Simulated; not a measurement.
Run report: C62As (charge +1), nudged elastic band (part 1 of 2)

- system: C62As (defect cell, 63 atoms in the cell, total charge +1)
- method: DFT, PBEsol, PAW, plane waves

The run did not end well.

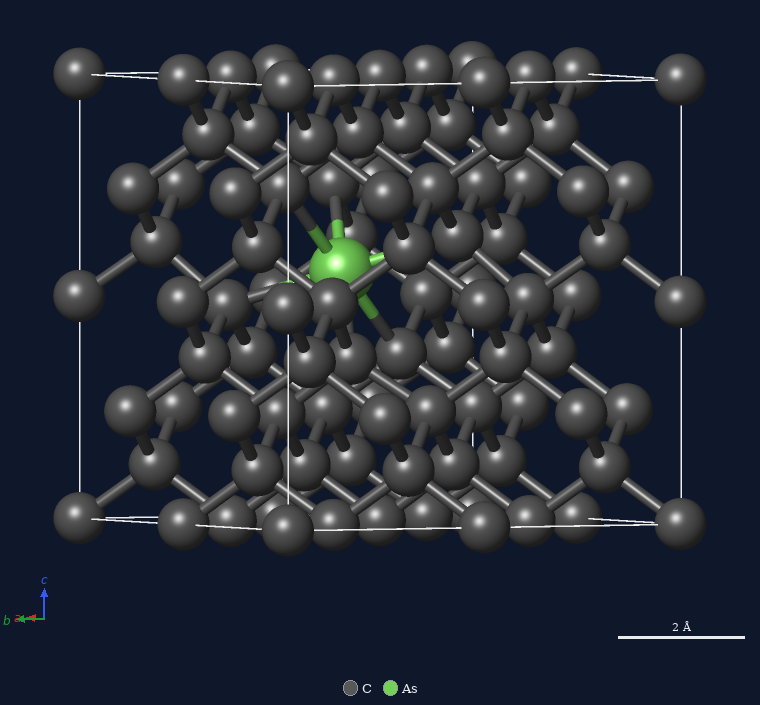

*The starting structure (ball-and-stick view of the cell of the calculation, seen at an oblique angle). An atom can appear more than once, as a periodic image.*

Near neighbours in the periodic cell (some may lie outside the picture): C has 4 C at 1.51 to 1.56 Å; C has 1 As at 2.01 Å and 3 C at 1.51 to 1.54 Å; As has 6 C at 2.01 Å.

**Input**
```yaml
crystal:
  lattice:
    - [7.107606, 0.000000, 0.000000]
    - [0.000000, 7.107606, 0.000000]
    - [0.000000, 0.000000, 7.107606]
  atoms:
    - { symbol: C, position: [0.000762, 0.000571, 0.000443] }
    - { symbol: C, position: [0.000943, 0.000737, 0.500596] }
    - { symbol: C, position: [0.000948, 0.500750, 0.000598] }
    - { symbol: C, position: [0.002683, 0.501091, 0.500982] }
    - { symbol: C, position: [0.500952, 0.000759, 0.000600] }
    - { symbol: C, position: [0.501276, 0.002486, 0.500991] }
    - { symbol: C, position: [0.501289, 0.501123, 0.002341] }
    - { symbol: C, position: [0.126804, 0.126615, 0.126489] }
    - { symbol: C, position: [0.126626, 0.126448, 0.626354] }
    - { symbol: C, position: [0.126618, 0.626434, 0.126320] }
    - { symbol: C, position: [0.124860, 0.626108, 0.625934] }
    - { symbol: C, position: [0.626577, 0.126442, 0.126313] }
    - { symbol: C, position: [0.626288, 0.124694, 0.625928] }
    - { symbol: C, position: [0.626271, 0.626065, 0.124560] }
    - { symbol: C, position: [0.252052, 0.251857, 0.003670] }
    - { symbol: C, position: [0.254768, 0.254587, 0.503543] }
    - { symbol: C, position: [0.248135, 0.752535, 0.002760] }
    - { symbol: C, position: [0.247170, 0.756621, 0.500534] }
    - { symbol: C, position: [0.752720, 0.247954, 0.002763] }
    - { symbol: C, position: [0.756813, 0.246956, 0.500536] }
    - { symbol: C, position: [0.749143, 0.748949, 0.997484] }
    - { symbol: C, position: [0.755688, 0.755400, 0.483413] }
    - { symbol: C, position: [0.378432, 0.378249, 0.129433] }
    - { symbol: C, position: [0.371847, 0.371722, 0.643485] }
    - { symbol: C, position: [0.374845, 0.879247, 0.124153] }
    - { symbol: C, position: [0.370788, 0.880231, 0.626335] }
    - { symbol: C, position: [0.879431, 0.374668, 0.124154] }
    - { symbol: C, position: [0.880404, 0.370594, 0.626328] }
    - { symbol: C, position: [0.875510, 0.875330, 0.123263] }
    - { symbol: C, position: [0.872783, 0.872578, 0.623373] }
    - { symbol: C, position: [0.252036, 0.003807, 0.251693] }
    - { symbol: C, position: [0.248113, 0.002917, 0.752398] }
    - { symbol: C, position: [0.254788, 0.503689, 0.254484] }
    - { symbol: C, position: [0.247213, 0.500758, 0.756424] }
    - { symbol: C, position: [0.752719, 0.002889, 0.247826] }
    - { symbol: C, position: [0.749148, 0.997630, 0.748824] }
    - { symbol: C, position: [0.756796, 0.500690, 0.246821] }
    - { symbol: C, position: [0.755655, 0.483588, 0.755227] }
    - { symbol: C, position: [0.378414, 0.129552, 0.378088] }
    - { symbol: C, position: [0.374847, 0.124297, 0.879106] }
    - { symbol: C, position: [0.371911, 0.643614, 0.371682] }
    - { symbol: C, position: [0.370791, 0.626490, 0.880052] }
    - { symbol: C, position: [0.879446, 0.124273, 0.374538] }
    - { symbol: C, position: [0.875529, 0.123382, 0.875238] }
    - { symbol: C, position: [0.880375, 0.626440, 0.370466] }
    - { symbol: C, position: [0.872773, 0.623502, 0.872438] }
    - { symbol: C, position: [0.003996, 0.251822, 0.251680] }
    - { symbol: C, position: [0.003104, 0.247925, 0.752405] }
    - { symbol: C, position: [0.003100, 0.752528, 0.247807] }
    - { symbol: C, position: [0.997829, 0.748965, 0.748833] }
    - { symbol: C, position: [0.503873, 0.254620, 0.254485] }
    - { symbol: C, position: [0.500960, 0.247026, 0.756422] }
    - { symbol: C, position: [0.500933, 0.756582, 0.246845] }
    - { symbol: C, position: [0.483787, 0.755470, 0.755213] }
    - { symbol: C, position: [0.129724, 0.378220, 0.378081] }
    - { symbol: C, position: [0.124473, 0.374663, 0.879117] }
    - { symbol: C, position: [0.124466, 0.879253, 0.374543] }
    - { symbol: C, position: [0.123558, 0.875372, 0.875250] }
    - { symbol: C, position: [0.643791, 0.371780, 0.371693] }
    - { symbol: C, position: [0.626646, 0.370621, 0.880037] }
    - { symbol: C, position: [0.626635, 0.880165, 0.370466] }
    - { symbol: C, position: [0.623684, 0.872588, 0.872427] }
    - { symbol: As, position: [0.563807, 0.563597, 0.563438] }
  symmetry: { detect: false }
kpoints:
  mp_grid: { grid: [1, 1, 1], shift: [0.25, 0.25, 0.25] }
hamiltonian:
  xc: pbesol
total_charge: 1
scf:
  occupations: { method: fermi_dirac, width: 0.01 }
neb:
  images: 5
  f_tol: 0.06
  max_iterations: 90
  relax_end_points: true
  final_atoms:
    - { symbol: C, position: [0.000762, 0.000571, 0.000443] }
    - { symbol: C, position: [0.000943, 0.000737, 0.500596] }
    - { symbol: C, position: [0.000948, 0.500750, 0.000598] }
    - { symbol: C, position: [0.002683, 0.501091, 0.500982] }
    - { symbol: C, position: [0.500952, 0.000759, 0.000600] }
    - { symbol: C, position: [0.501276, 0.002486, 0.500991] }
    - { symbol: C, position: [0.501289, 0.501123, 0.002341] }
    - { symbol: C, position: [0.126804, 0.126615, 0.126489] }
    - { symbol: C, position: [0.126626, 0.126448, 0.626354] }
    - { symbol: C, position: [0.126618, 0.626434, 0.126320] }
    - { symbol: C, position: [0.124860, 0.626108, 0.625934] }
    - { symbol: C, position: [0.626577, 0.126442, 0.126313] }
    - { symbol: C, position: [0.626288, 0.124694, 0.625928] }
    - { symbol: C, position: [0.626271, 0.626065, 0.124560] }
    - { symbol: C, position: [0.252052, 0.251857, 0.003670] }
    - { symbol: C, position: [0.254768, 0.254587, 0.503543] }
    - { symbol: C, position: [0.248135, 0.752535, 0.002760] }
    - { symbol: C, position: [0.247170, 0.756621, 0.500534] }
    - { symbol: C, position: [0.752720, 0.247954, 0.002763] }
    - { symbol: C, position: [0.756813, 0.246956, 0.500536] }
    - { symbol: C, position: [0.749143, 0.748949, 0.997484] }
    - { symbol: C, position: [0.755688, 0.755400, 0.483413] }
    - { symbol: C, position: [0.378432, 0.378249, 0.129433] }
    - { symbol: C, position: [0.371847, 0.371722, 0.643485] }
    - { symbol: C, position: [0.374845, 0.879247, 0.124153] }
    - { symbol: C, position: [0.370788, 0.880231, 0.626335] }
    - { symbol: C, position: [0.879431, 0.374668, 0.124154] }
    - { symbol: C, position: [0.880404, 0.370594, 0.626328] }
    - { symbol: C, position: [0.875510, 0.875330, 0.123263] }
    - { symbol: C, position: [0.872783, 0.872578, 0.623373] }
    - { symbol: C, position: [0.252036, 0.003807, 0.251693] }
    - { symbol: C, position: [0.248113, 0.002917, 0.752398] }
    - { symbol: C, position: [0.254788, 0.503689, 0.254484] }
    - { symbol: C, position: [0.247213, 0.500758, 0.756424] }
    - { symbol: C, position: [0.752719, 0.002889, 0.247826] }
    - { symbol: C, position: [0.749148, 0.997630, 0.748824] }
    - { symbol: C, position: [0.756796, 0.500690, 0.246821] }
    - { symbol: C, position: [0.755655, 0.483588, 0.755227] }
    - { symbol: C, position: [0.378414, 0.129552, 0.378088] }
    - { symbol: C, position: [0.374847, 0.124297, 0.879106] }
    - { symbol: C, position: [0.371911, 0.643614, 0.371682] }
    - { symbol: C, position: [0.370791, 0.626490, 0.880052] }
    - { symbol: C, position: [0.879446, 0.124273, 0.374538] }
    - { symbol: C, position: [0.875529, 0.123382, 0.875238] }
    - { symbol: C, position: [0.880375, 0.626440, 0.370466] }
    - { symbol: C, position: [0.872773, 0.623502, 0.872438] }
    - { symbol: C, position: [0.003996, 0.251822, 0.251680] }
    - { symbol: C, position: [0.003104, 0.247925, 0.752405] }
    - { symbol: C, position: [0.003100, 0.752528, 0.247807] }
    - { symbol: C, position: [0.997829, 0.748965, 0.748833] }
    - { symbol: C, position: [0.503873, 0.254620, 0.254485] }
    - { symbol: C, position: [0.500960, 0.247026, 0.756422] }
    - { symbol: C, position: [0.500933, 0.756582, 0.246845] }
    - { symbol: C, position: [0.483787, 0.755470, 0.755213] }
    - { symbol: C, position: [0.129724, 0.378220, 0.378081] }
    - { symbol: C, position: [0.124473, 0.374663, 0.879117] }
    - { symbol: C, position: [0.124466, 0.879253, 0.374543] }
    - { symbol: C, position: [0.123558, 0.875372, 0.875250] }
    - { symbol: C, position: [0.643791, 0.371780, 0.371693] }
    - { symbol: C, position: [0.626646, 0.370621, 0.880037] }
    - { symbol: C, position: [0.626635, 0.880165, 0.370466] }
    - { symbol: C, position: [0.623684, 0.872588, 0.872427] }
    - { symbol: As, position: [0.500000, 0.500000, 0.500000] }
```

Launch command:
```bash
dft run in.yaml --threads 4 --pin off --max-ram 61750MiB --runs-dir r --events-out ev --progress --plain --backend cuda --devices 0, --max-vram 37GiB
```

**Log**
```
Pseudopotentials: kind: paw
Functional definition: PBEsol
  exchange = pbesol_x
  correlation = pbesol_c
parallel-image band execution: 3 concurrent image workers
NEB image 0
Crystal: 63 atoms, lattice volume = 359.062 Å³
Basis set: ecut = 420 eV, 7075 PW (Γ), exchange–correlation on 96×96×96 points (8 copies of the dense FFT grid, shifted against one another)
Bands: 194, of which v1, the nominal top of the filled ones, is band 131 counted from 1 (130 counted from 0)
Symmetry: 1 space group operations
k-points: 1
Non-local potential: C, projectors of the file, l = 0: 2, l = 1: 2, l = 2: 1
Non-local potential: As, projectors of the file, l = 0: 2, l = 1: 2, l = 2: 3, l = 3: 1
PAW form: soft (Blöchl's): semilocal exchange-correlation on the pseudo side does not see the compensation charge
PAW frozen core: C, regenerated for the run's functional, and the local potential with it (the file was generated under x = pbe(κ = 0.804, μ = 0.2195149727645171), c = pbe(β = 0.06672455060314922))
PAW frozen core: As, regenerated for the run's functional, and the local potential with it (the file was generated under x = pbe(κ = 0.804, μ = 0.2195149727645171), c = pbe(β = 0.06672455060314922))
PAW one-centre angular grid: C, 110 points (default); XC on 64 Gauss nodes
PAW one-centre angular grid: As, 590 points (default); XC on 64 Gauss nodes
Initial density: superposition of atomic densities (neutral atoms scaled as one to the charged cell's electrons: chi_scale 0, normalization atom), corrected by the library's trained network
Initial wavefunctions: pseudopotential atomic-orbital guess
Functional: x = pbesol(κ = 0.804, μ = 0.12345679012345678), c = pbesol(β = 0.046)
SCF iter   1: F=—  HF=-20112.840461 eV  |F-HF|=—  |Δ(HF+E_count)|=         —  Δρ=8.31e-3  dr2=2.18e-1  ethr=1.77e-3  ⟨swp⟩=6.0  Hψ=856  notcnv=0  defer=18
preconditioner: auto → Kerker (q_TF=auto, 2.589 Å⁻¹)  [metal: Δε(μ)=0.005 eV  Ē_g=16.806 eV  σ=0.010 eV  W_gap=0.13  n_scr=92 (ndim 8)  ℏωp=31.1 eV  f_vac=0.000  D(μ)=98.22/eV (n_scr^D=2102)]
SCF iter   2: F=—  HF=-20112.800024 eV  |F-HF|=—  |Δ(HF+E_count)|=   4.04e-2  Δρ=4.79e-3  dr2=7.99e-2  ethr=8.33e-5  ⟨swp⟩=2.0  Hψ=231  notcnv=0  defer=54
SCF iter   3: F=—  HF=-20112.778225 eV  |F-HF|=—  |Δ(HF+E_count)|=   2.18e-2  Δρ=4.17e-3  dr2=7.29e-2  ethr=3.05e-5  ⟨swp⟩=2.0  Hψ=278  notcnv=0  defer=55
SCF iter   4: F=—  HF=-20112.774248 eV  |F-HF|=—  |Δ(HF+E_count)|=   3.98e-3  Δρ=6.30e-4  dr2=2.56e-3  ethr=2.78e-5  ⟨swp⟩=2.0  Hψ=140  notcnv=0  defer=55
SCF iter   5: F=—  HF=-20112.773480 eV  |F-HF|=—  |Δ(HF+E_count)|=   7.68e-4  Δρ=2.40e-4  dr2=6.14e-4  ethr=9.77e-7  ⟨swp⟩=2.0  Hψ=278  notcnv=0  defer=55
SCF iter   6: F=—  HF=-20112.775175 eV  |F-HF|=—  |Δ(HF+E_count)|=   1.69e-3  Δρ=1.25e-4  dr2=1.75e-4  ethr=2.34e-7  ⟨swp⟩=2.0  Hψ=271  notcnv=0  defer=55
SCF iter   7: F=—  HF=-20112.775143 eV  |F-HF|=—  |Δ(HF+E_count)|=   3.18e-5  Δρ=1.75e-4  dr2=1.57e-4  ethr=6.67e-8  ⟨swp⟩=2.0  Hψ=271  notcnv=0  defer=55
SCF iter   8: F=—  HF=-20112.775131 eV  |F-HF|=—  |Δ(HF+E_count)|=   1.17e-5  Δρ=8.46e-5  dr2=3.51e-5  ethr=6.01e-8  ⟨swp⟩=1.0  Hψ=139  notcnv=0  defer=55
SCF iter   9: F=—  HF=-20112.775963 eV  |F-HF|=—  |Δ(HF+E_count)|=   8.32e-4  Δρ=1.88e-5  dr2=3.51e-6  ethr=1.34e-8  ⟨swp⟩=1.0  Hψ=139  notcnv=0  defer=55
SCF iter  10: F=—  HF=-20112.775963 eV  |F-HF|=—  |Δ(HF+E_count)|=   2.85e-7  Δρ=1.26e-5  dr2=1.10e-6  ethr=1.34e-9  ⟨swp⟩=2.0  Hψ=171  notcnv=0  defer=55
SCF iter  11: F=-20112.775963 eV  HF=-20112.775963 eV  |F-HF|=8.18e-8  |Δ(HF+E_count)|=   7.21e-8  Δρ=3.47e-6  dr2=9.27e-8  ethr=3.82e-11  ⟨swp⟩=3.0  Hψ=517  notcnv=0
SCF 1 converged in 11 iterations: F = -20112.775963 eV  dr2 = 9.27e-8
  greatest PAW one-centre occupation: 1.000 electrons in one spin orbital (limit 2), on the As atom at site 62 (counted from 0), in its partial waves of l = 2
NSCF: frozen V_eff on 1 k-points
NEB image 6
```

The PBEsol path search behind this (63 atoms in its input) lasted 16 s of wall time on one NVIDIA H100 GPU, with 4 threads of AMD EPYC 7R13. The host was shared with other jobs. The program was a development build.
